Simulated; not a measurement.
# C₆H₄HfO (SMILES C#[C][Hf]([OH])([C]#C)[C]#C): what the fields show

```xyz
12

C    -2.4123    2.0139    0.9618
C    -1.3978    1.3970    0.6521
C     0.3074   -0.2144   -2.0501
C     0.2418   -0.4898   -3.2440
C     0.4515   -1.6064    1.2436
C     0.4625   -2.6547    1.8813
Hf    0.3733    0.2468    0.0862
O     1.9232    1.2731    0.4516
H    -3.3048    2.5527    1.2326
H     0.1813   -0.7332   -4.2915
H     2.7050    1.7909    0.6367
H     0.4690   -3.5757    2.4397
```

Geometry: PBE0-D4/def2-SVP; core potentials replace the inner electrons of Hf.

Theory: isolated molecule in a Gaussian basis; Kohn-Sham density functional theory, functional PBE0.

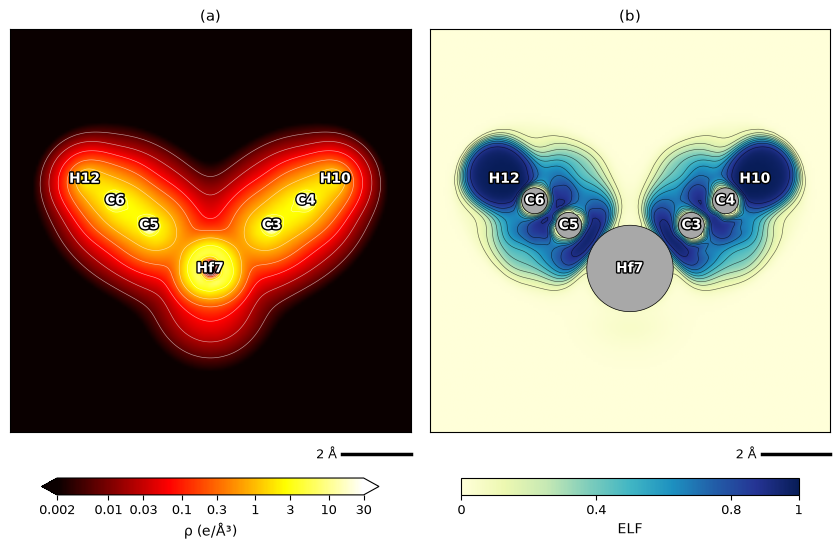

Figure 1. (a) electron density; (b) electron localisation function on the plane of atoms C3, Hf7 and C5. Grey discs cover the atomic cores in the ELF map.

Read the bonding off the picture.

The section cuts through C, Hf and H sites.
C–C (1.23 Å): the density is about 2.6 e/Å³ at the midpoint; the ELF peaks at about 0.85 between the atoms (a short, multiple covalent bond).
C–Hf (2.19 Å): the density is about 0.66 e/Å³ at the midpoint; the ELF peaks at about 0.95 in the valence shell of C, 0.7 Å from its nucleus, and is about 0.35 at the midpoint.
C–H (1.08 Å): ρ at the midpoint is about 2 e/Å³; the ELF climbs to about 1 towards the hydrogen, as it does in any bond to H (an ordinary covalent bond to hydrogen).

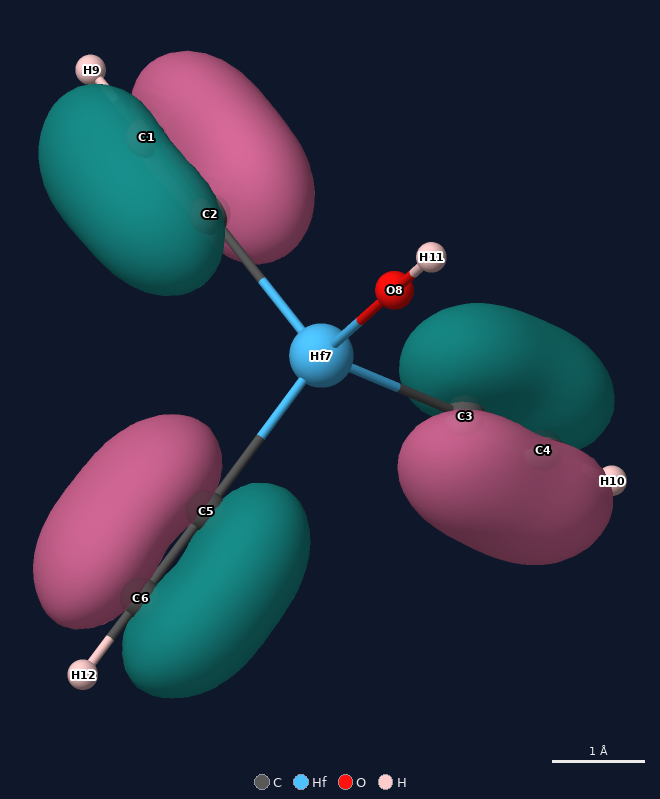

Figure 2. The HOMO at ±0.1 Å⁻³ᐟ² (teal and pink are the two phases), seen at a tilt.

What is the character of this orbital?

It lies mainly on C1 (about 15 %), C4 (about 15 %), C6 (about 15 %), C2 (about 15 %), C3 (about 15 %) and C5 (about 15 %). Its energy is −7.97 eV.

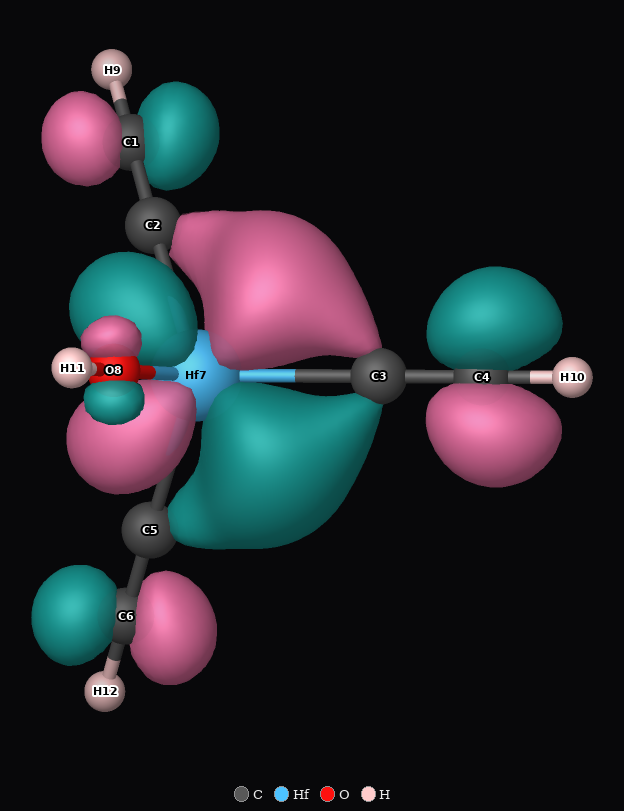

Figure 3. The LUMO at ±0.1 Å⁻³ᐟ² (teal and pink are the two phases), seen at a tilt.

Describe this orbital and give its energy.

Its weight (Hirshfeld) is mainly on Hf7 (about 50 %), C1 (about 10 %), C6 (about 10 %), C4 (about 10 %), C3 (about 5 %), C2 (about 5 %) and C5 (about 5 %). It is one of a degenerate set, so its orientation is arbitrary. Its energy is −1.98 eV.

Cost: the run behind this (12 atoms in its input) took 11 s (wall time) on 2 threads of Arm Neoverse V2. Launch command: `dft run input.yaml --threads 2 --pin off --max-ram 6090MiB --events-out events.jsonl --progress --plain --runs-dir runs`. The host was shared with other jobs. The program was a development build.
